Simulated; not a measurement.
The electronic bands computed for F-SiC-F chair under F-SiC-H chair, AB.

Method: plane-wave DFT, PBEsol-D3(BJ), built-in PAW. Run with cutoff 420 eV, 18×18×1 k-mesh, smearing width 0.02585 eV, 2 layers. The program's warnings: xc potential rough in thin density.

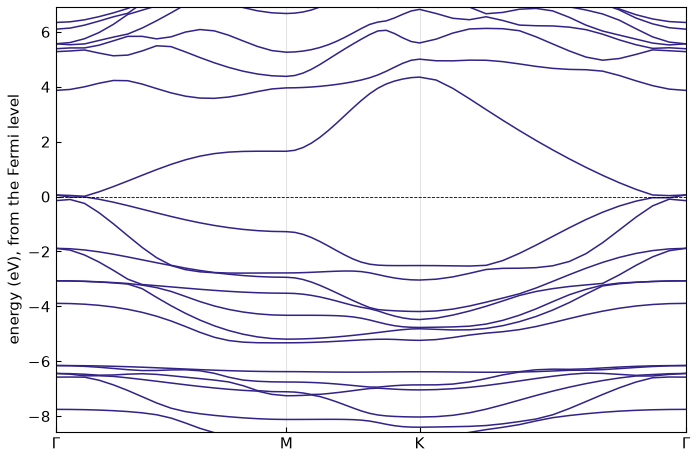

Electronic bands along the path.

Question: What are the main numbers here, and why do they look so?

Of the bands kept, 1 crosses the Fermi level on this path. An even count of 38 valence electrons could fill 19 bands, but bands overlap in energy here, so the system is a metal.

Electronic bands along the path, in eV, zero at the Fermi level:

```
point  band 16  band 17  band 18  band 19  band 20  band 21  band 22  band 23
    Γ    -1.89    -1.89    -0.15     0.06     0.06     3.87     5.28     5.39
    M    -3.52    -2.94    -2.78    -1.28     1.65     3.96     4.38     5.26
    K    -4.48    -4.19    -3.04    -2.51     4.35     5.01     5.60     6.82
    Γ    -1.89    -1.89    -0.15     0.06     0.06     3.87     5.28     5.39
```

Wall times in the study that this comes from, which may hold more runs than are used here (Si2HC2F3, 8 atoms, cutoff 420 eV), all on 2 threads of Arm Neoverse N1, shared host:

| run | level | k-mesh | runs | wall time |
| --- | --- | --- | --- | --- |
| cell relaxation | PBEsol-D3(BJ) | 12×12×1 | 1 | 5.3 min |
| SCF, bands and DOS | PBEsol-D3(BJ) | 18×18×1 | 2 | 2.2 min each |
| SCF and bands | PBEsol-D3(BJ) | 18×18×1 | 3 | 59 to 70 s each |
| SCF and bands (altered settings) | PBEsol-D3(BJ), spin-orbit | 18×18×1 | 1 | 6.4 min |

[Logs are printed without paths, hosts, clocks, repeated set-up lines and the standing remarks that a program may print on its own settings, such as how far it seeks lower states.]

[Hosts, paths, dates, database ids (printed as entryN), source tags and the programs' standing remarks are cut or masked in the printed files.]

[Maps of the electrostatic potential energy from the program leave out the sawtooth potential of an applied field or a dipole correction, so their vacuum need not be flat; planar profiles and work functions include it.]
